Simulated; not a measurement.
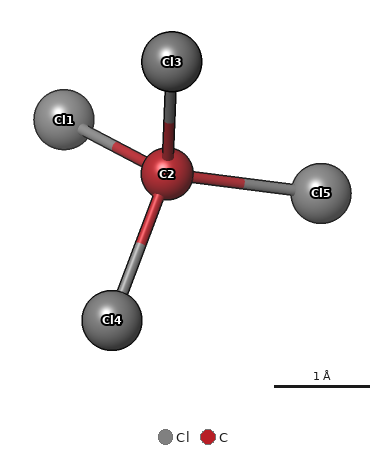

*The starting structure (ball-and-stick view, seen at a tilt; atoms are numbered from 1 in the order of the input).*

**Geometry relaxation, with input and output: CCl₄**

System: CCl₄ (carbon tetrachloride).
Method: HF/STO-3G, RHF.

The geometry comes from this level: PBE0-D4/def2-TZVP. Figures and captions count atoms from 1; the log counts them from 0 in places.

Output
```
The last accepted step is kept in runs//last_step.txt (removed where the run ends without a failure and the disk answers)
Functional definition: HF
  name "HF"
  exchange = exact_x
  correlation = 0
527 factors; integrals over basis functions are off by at most 5.1e-6 eV
mean field evaluation 1: about -50486.2362 eV, gradient 5.0e1 eV
mean field evaluation 2: about -50486.3713 eV, gradient 5.0e1 eV
mean field evaluation 4: about -50495.3452 eV, gradient 1.4e0 eV
mean field evaluation 8: about -50495.3559 eV, gradient 1.7e-5 eV
mean field -50495.35590172 eV, -1855.6701024065 hartree, gradient 5.3e-5 eV, S^2 0.000000; 0 other end points of the search recorded, 0 dependent functions left out
the calculation of the forces begins
reference -50495.35590172 eV, -1855.6701024065 hartree; 37, 37 occupied and 4, 4 virtual orbitals, 527 factors
relax step   1: F+E_penalty+E_count = -50495.35590172 eV  Δ(F+E_penalty+E_count) = +0.000e0 eV  max|allowed force component| = 1.999e0 eV/Å  Δτ_max = 0.0000 Å  (21 SCF iters, accepted)
these checks for a lower state are left out or cut short: starts, cluster_reference, orbital_swaps, neighbouring_geometries, increment
527 factors; integrals over basis functions are off by at most 5.1e-6 eV
mean field evaluation 16: about -50495.5703 eV, gradient 4.1e-6 eV
mean field -50495.57025575 eV, -1855.6779797719 hartree, gradient 4.1e-6 eV, S^2 0.000000; 0 other end points of the search recorded, 0 dependent functions left out
the calculation of the forces begins
reference -50495.57025575 eV, -1855.6779797719 hartree; 37, 37 occupied and 4, 4 virtual orbitals, 527 factors
relax step   2: F+E_penalty+E_count = -50495.57025575 eV  Δ(F+E_penalty+E_count) = -2.144e-1 eV  max|allowed force component| = 4.701e-1 eV/Å  Δτ_max = 0.0410 Å  (22 SCF iters, accepted)
these checks for a lower state are left out or cut short: starts, cluster_reference, orbital_swaps, neighbouring_geometries, increment
527 factors; integrals over basis functions are off by at most 5.1e-6 eV
mean field -50495.58457775 eV, -1855.6785060958 hartree, gradient 4.2e-6 eV, S^2 0.000000; 0 other end points of the search recorded, 0 dependent functions left out
the calculation of the forces begins
reference -50495.58457775 eV, -1855.6785060958 hartree; 37, 37 occupied and 4, 4 virtual orbitals, 527 factors
relax step   3: F+E_penalty+E_count = -50495.58457775 eV  Δ(F+E_penalty+E_count) = -1.432e-2 eV  max|allowed force component| = 1.820e-2 eV/Å  Δτ_max = 0.0141 Å  (23 SCF iters, accepted)
these checks for a lower state are left out or cut short: starts, cluster_reference, orbital_swaps, neighbouring_geometries, increment
527 factors; integrals over basis functions are off by at most 5.1e-6 eV
mean field -50495.58459681 eV, -1855.6785067960 hartree, gradient 4.2e-6 eV, S^2 0.000000; 0 other end points of the search recorded, 0 dependent functions left out
the calculation of the forces begins
reference -50495.58459681 eV, -1855.6785067960 hartree; 37, 37 occupied and 4, 4 virtual orbitals, 527 factors
relax step   4: F+E_penalty+E_count = -50495.58459681 eV  Δ(F+E_penalty+E_count) = -1.906e-5 eV  max|allowed force component| = 3.091e-3 eV/Å  Δτ_max = 0.0009 Å  (23 SCF iters, accepted)
these checks for a lower state are left out or cut short: starts, cluster_reference, orbital_swaps, neighbouring_geometries, increment
527 factors; integrals over basis functions are off by at most 5.1e-6 eV
mean field evaluation 32: about -50495.4385 eV, gradient 1.3e-4 eV
mean field -50495.58459919 eV, -1855.6785068835 hartree, gradient 4.2e-6 eV, S^2 0.000000; 0 other end points of the search recorded, 0 dependent functions left out
the calculation of the forces begins
reference -50495.58459919 eV, -1855.6785068835 hartree; 37, 37 occupied and 4, 4 virtual orbitals, 527 factors
relax step   5: F+E_penalty+E_count = -50495.58459919 eV  Δ(F+E_penalty+E_count) = -2.381e-6 eV  max|allowed force component| = 3.341e-5 eV/Å  Δτ_max = 0.0003 Å  (23 SCF iters, accepted)
```

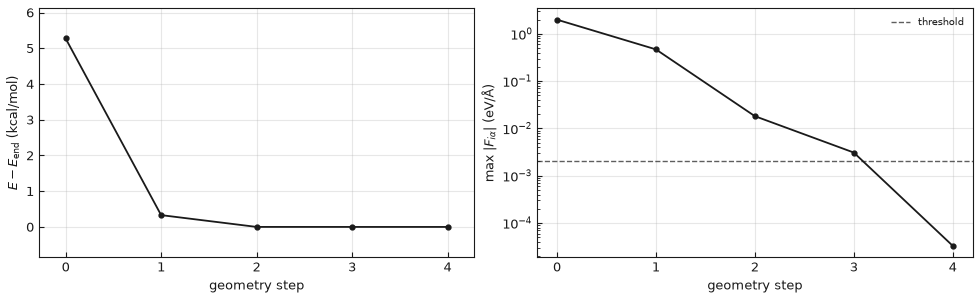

*Progress of the relaxation, step by step (the first geometry is step 0 here and step 1 in the log).*

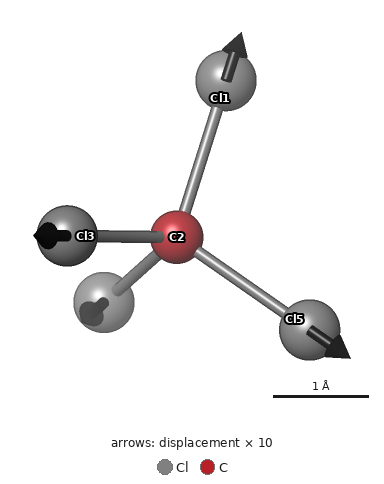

*The starting structure with the displacements as black arrows, magnified 10 times (ball-and-stick view, seen at a tilt). The two geometries are laid on each other by the best rigid fit.*

The largest moves after the best rigid fit, 0.055 Å, are those of Cl1, Cl3, Cl4 and Cl5. C stays in place. Among the contacts that change: C2–Cl3 1.763 → 1.818 Å. After 4 geometry steps the energy has fallen by 5.27 kcal/mol. The largest force component goes from 2 to under 0.0001 eV/Å. (Atoms are counted from 1 in the order of the input.)

```
527 factors; integrals over basis functions are off by at most 5.1e-6 eV
mean field -50495.58459919 eV, -1855.6785068835 hartree, gradient 4.2e-6 eV, S^2 0.000000; 1 other end points of the search recorded, 0 dependent functions left out
the calculation of the forces begins
reference -50495.58459919 eV, -1855.6785068835 hartree; 37, 37 occupied and 4, 4 virtual orbitals, 527 factors
Total energy: -50495.58459919 eV, -1855.6785068835 hartree
Atom 0 at    -0.688933     0.151721     1.675392 Å, force     0.000012    -0.000025    -0.000011 eV/Å
Atom 1 at    -0.000004    -0.000004    -0.000000 Å, force     0.000001     0.000033    -0.000026 eV/Å
Atom 2 at     1.487202    -1.044243     0.048631 Å, force    -0.000025    -0.000005     0.000017 eV/Å
Atom 3 at    -1.236127    -0.756726    -1.097248 Å, force     0.000002    -0.000021     0.000018 eV/Å
Atom 4 at     0.437842     1.649243    -0.626784 Å, force     0.000010     0.000017     0.000002 eV/Å
Dipole moment:    -0.000000    -0.000002     0.000002 e Å
```

Trajectory as extended XYZ (Å, eV, eV/Å), 5 frames, from step=1 to step=5
```
5
Properties=species:S:1:pos:R:3:forces:R:3 step=1 energy=-50495.35590
Cl   -0.6680    0.1470    1.6246   -0.8225   0.1830   1.9989
C     0.0000    0.0001   -0.0001    0.0021   0.0011  -0.0004
Cl    1.4420   -1.0127    0.0473    1.7742  -1.2440   0.0566
Cl   -1.1987   -0.7340   -1.0639   -1.4737  -0.9004  -1.3095
Cl    0.4247    1.5996   -0.6079    0.5199   1.9603  -0.7456
5
Properties=species:S:1:pos:R:3:forces:R:3 step=2 energy=-50495.57026
Cl   -0.6836    0.1506    1.6623   -0.1929   0.0413   0.4701
C     0.0000   -0.0001    0.0001    0.0009   0.0025  -0.0018
Cl    1.4757   -1.0361    0.0482    0.4160  -0.2933   0.0145
Cl   -1.2265   -0.7507   -1.0887   -0.3472  -0.2138  -0.3073
Cl    0.4344    1.6362   -0.6219    0.1233   0.4633  -0.1756
5
Properties=species:S:1:pos:R:3:forces:R:3 step=3 energy=-50495.58458
Cl   -0.6886    0.1515    1.6748   -0.0082   0.0040   0.0182
C     0.0000    0.0002   -0.0001    0.0002  -0.0022   0.0017
Cl    1.4866   -1.0440    0.0488    0.0174  -0.0101  -0.0011
Cl   -1.2358   -0.7567   -1.0968   -0.0125  -0.0055  -0.0128
Cl    0.4378    1.6490   -0.6266    0.0031   0.0137  -0.0060
5
Properties=species:S:1:pos:R:3:forces:R:3 step=4 energy=-50495.58460
Cl   -0.6890    0.1520    1.6755    0.0013  -0.0028  -0.0011
C     0.0000   -0.0002    0.0002    0.0000   0.0030  -0.0023
Cl    1.4874   -1.0442    0.0485   -0.0026  -0.0007   0.0018
Cl   -1.2361   -0.7565   -1.0974   -0.0001  -0.0026   0.0018
Cl    0.4377    1.6490   -0.6268    0.0015   0.0031  -0.0002
5
Properties=species:S:1:pos:R:3:forces:R:3 step=5 energy=-50495.58460
Cl   -0.6889    0.1517    1.6754    0.0000   0.0000   0.0000
C     0.0000    0.0000    0.0000    0.0000   0.0000   0.0000
Cl    1.4872   -1.0442    0.0486    0.0000   0.0000   0.0000
Cl   -1.2361   -0.7567   -1.0972    0.0000   0.0000   0.0000
Cl    0.4378    1.6492   -0.6268    0.0000   0.0000   0.0000
```

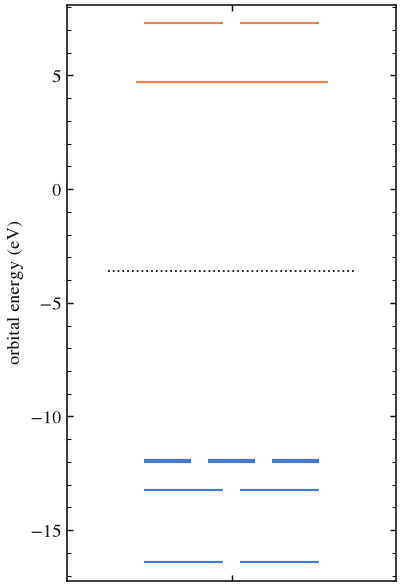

*Orbital energies near the frontier; the dotted line parts filled from empty levels, and levels within 0.02 eV of each other stand side by side.*

Highest filled −11.90 eV, lowest empty 4.72 eV, 16.62 eV apart.

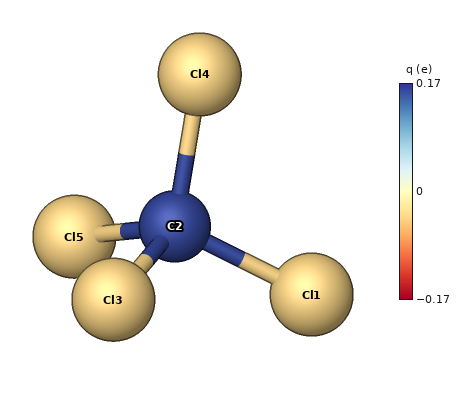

*Mulliken charges, as the colour of each atom (ball-and-stick view, seen at a tilt; atoms are numbered from 1 in the order of the input; Mulliken charges depend strongly on the basis).*

By element: Cl −0.04 and C +0.16 e.

This output came from the following input.

Input
```yaml
crystal:
  periodic: [false, false, false]
  atoms:
    - {symbol: Cl, position_ang: [-0.668000, 0.146960, 1.624600]}
    - {symbol: C, position_ang: [-0.000030, 0.000120, -0.000100]}
    - {symbol: Cl, position_ang: [1.442040, -1.012680, 0.047270]}
    - {symbol: Cl, position_ang: [-1.198720, -0.733970, -1.063930]}
    - {symbol: Cl, position_ang: [0.424690, 1.599560, -0.607850]}
basis:
  gaussian: {orbitals: STO-3G}
total_charge: 0
hamiltonian: {xc: hf}
relax: {f_tol: 0.002}
output: {orbitals: {seedname: orbitals}}
```

Run as:
```bash
dft run job.yaml --threads 1 --pin off --max-ram 3480MiB --events-out events.jsonl --progress --plain --runs-dir runs
```

Key numbers

| quantity | value |
| --- | --- |
| outcome | converged |
| total energy | −1855.678507 hartree |
| basis functions | 41 |
| largest force | 0.000 eV/Å |
| SCF solution under orbital rotations | stable |
| HOMO | −11.90 eV |
| LUMO | 4.72 eV |
| dipole moment | 0.00 D |
| hardware | 1 thread of Arm Neoverse V1, 24 GiB of memory available, shared host |
| wall time | 4.2 s |
| peak memory | 0.096 GiB |
